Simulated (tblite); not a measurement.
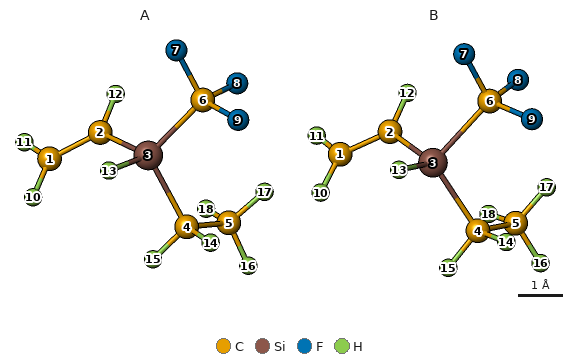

Two geometries of C5H9F3Si, drawn at one scale. One is the start of a relaxation, the other its converged end. The picture is a ball-and-stick view, seen at a tilt.

All numbers below come from GFN2-xTB geometry optimisation, gas phase in tblite 0.8.0. 

### Which one is relaxed?

Structure B is the relaxed one. Over 86 geometry steps the energy falls by 0.301 eV. The largest move after the best rigid fit is that of H15, 0.29 Å. Largest moves by element: H 0.29 Å, F 0.22 Å, Si 0.20 Å, C 0.14 Å. Among the contacts that change: Si3–C6 1.842 → 1.956 Å, C2–Si3 1.844 → 1.882 Å, C1–C2 1.352 → 1.326 Å, Si3–H13 1.481 → 1.466 Å. Bond angles that change, for instance: C2–Si3–C6 114.5° → 104.0°, C2–Si3–H13 106.3° → 114.4°, C4–Si3–H13 105.4° → 112.7°. The run took 4.7 s on 1 thread of Intel(R) Xeon(R) Processor @ 2.50GHz, on a shared host.
